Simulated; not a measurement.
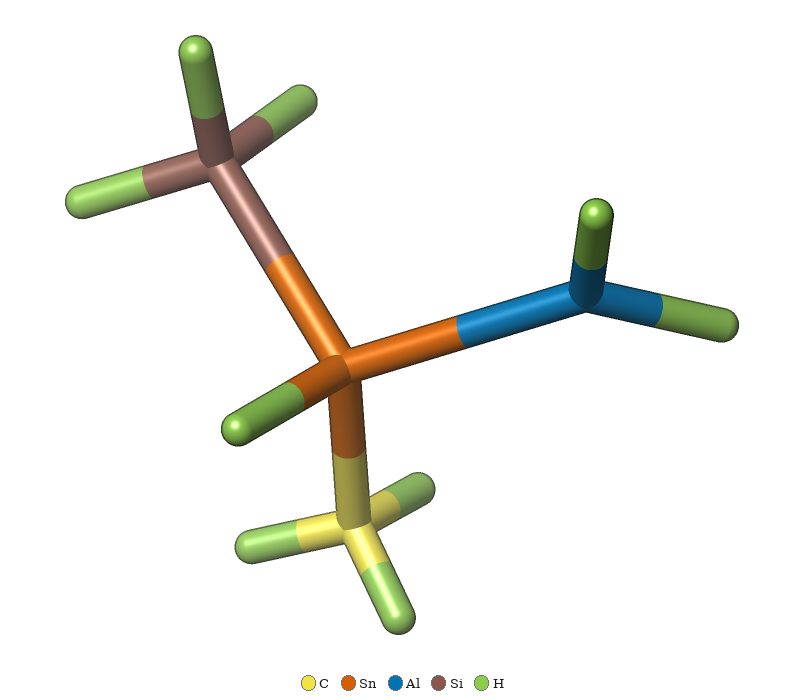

Rendered structure (stick style). Every bond is drawn as one stick, whatever its order.

Count the atoms of each element.

Answer. CH₉AlSiSn, 13 atoms: 1 carbon, 9 hydrogen, 1 aluminium, 1 silicon and 1 tin.

Name functional groups in it.

Answer. Among them: Si–H bond.

What is its SMILES?

Answer. [CH3][Sn@@H]([AlH2])[SiH3]

How many bonds of each kind are drawn?

Answer. 3 C–H, 3 Si–H, 2 Al–H, 1 C–Sn, 1 Al–Sn, 1 Si–Sn, 1 Sn–H.

Give the symmetry (Schoenflies symbol).

Answer. C1.

The parts below concern this one geometry. Atoms keep their numbers from picture to picture. The geometry was computed by an optimisation with PBE0-D4/def2-TZVP. No frequency run is at hand to confirm it as a minimum.

Levels of theory compared

No frequency run is at hand to confirm it as a minimum. Program: an electronic-structure code.

Compare HOMO energy (eV) at these levels: B3LYP-D4/def2-TZVPP; PBE-D4/def2-TZVPP; PBE0-D4/def2-TZVPP; r2SCAN-D4/def2-TZVPP; ωB97M-V/def2-TZVPP; ωB97X-V/def2-TZVPP.

```tsv
level	HOMO energy (eV)
B3LYP-D4/def2-TZVPP	−6.82
PBE-D4/def2-TZVPP	−6.05
PBE0-D4/def2-TZVPP	−7.01
r2SCAN-D4/def2-TZVPP	−6.26
ωB97M-V/def2-TZVPP	−8.90
ωB97X-V/def2-TZVPP	−9.10
```

Dipole moment

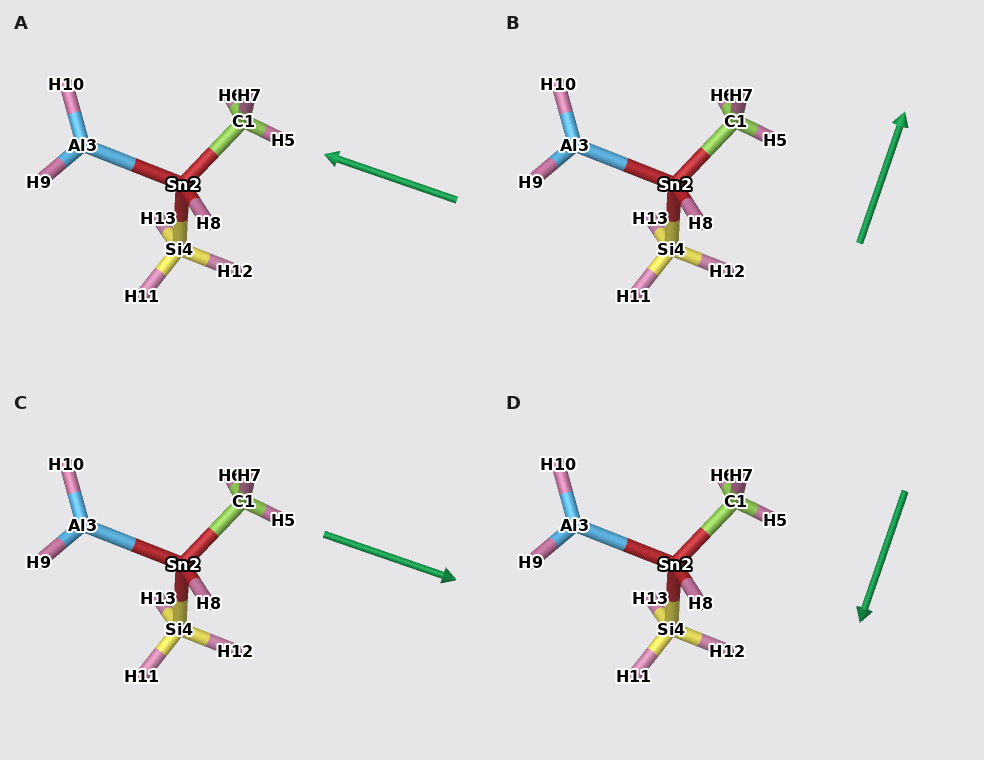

The same molecule four times, each with an arrow. No frequency run is at hand to confirm it as a minimum. Properties computed with RKS r2SCAN-D4/def2-TZVPP, core potentials on Sn.

Which arrow points along the dipole moment, from the negative to the positive end?

Answer. B. The dipole moment is 0.82 D; it points from the side of H11 to the side of H7 (the outermost atoms at the two ends).

Charges

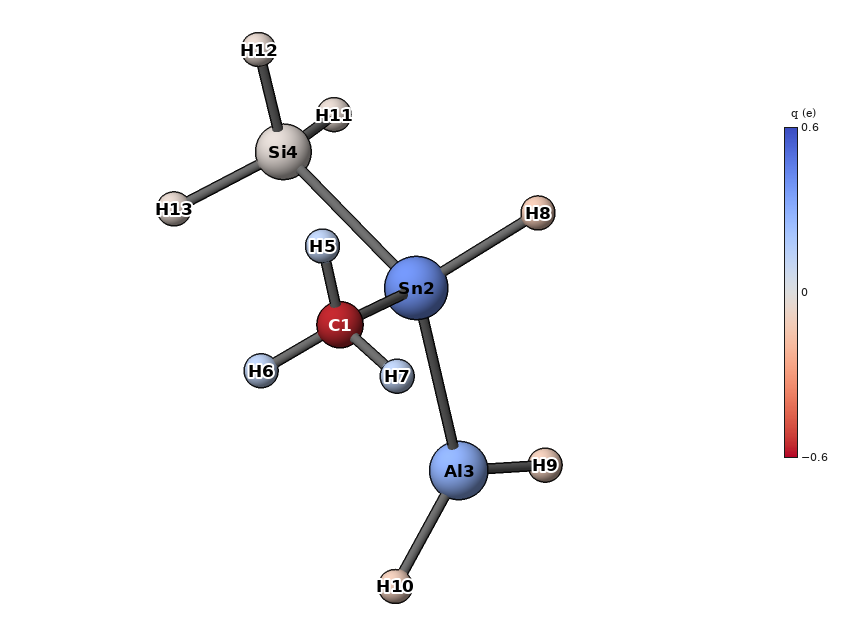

Atoms are coloured by their Mulliken charges. No frequency run is at hand to confirm it as a minimum. Method: RKS PBE-D4/def2-TZVPP, core potentials on Sn.

List the Mulliken charges.

```json
{"atom": "C1", "value (e)": "−0.56"}
{"atom": "Sn2", "value (e)": "0.39"}
{"atom": "Al3", "value (e)": "0.28"}
{"atom": "Si4", "value (e)": "−0.03"}
{"atom": "H5", "value (e)": "0.13"}
{"atom": "H6", "value (e)": "0.13"}
{"atom": "H7", "value (e)": "0.12"}
{"atom": "H8", "value (e)": "−0.12"}
{"atom": "H9", "value (e)": "−0.11"}
{"atom": "H10", "value (e)": "−0.10"}
{"atom": "H11", "value (e)": "−0.04"}
{"atom": "H12", "value (e)": "−0.04"}
{"atom": "H13", "value (e)": "−0.04"}
```

Mulliken values depend strongly on the basis set and can even reverse the polarity of a bond.

Wall time of the runs with 13 atoms in the input: PBE-D4/def2-TZVPP single point, 2.5 s; PBE0-D4/def2-TZVPP single point, 3.3 s; r2SCAN-D4/def2-TZVPP single point, 3.9 s; B3LYP-D4/def2-TZVPP single point, 5.5 s; wB97X-V/def2-TZVPP single point, 7 s; wB97M-V/def2-TZVPP single point, 11 s; PBE0-D4/def2-TZVP relaxation, 50 s. They ran on 4 threads of Intel Xeon Platinum 8488C. Launch command: `dft run in.yaml --threads 4 --pin off --events-out ev --progress --plain --max-ram 10444MiB`. This isn't a like-for-like benchmark. The hosts were shared, so the times are rough. The program was a development build.
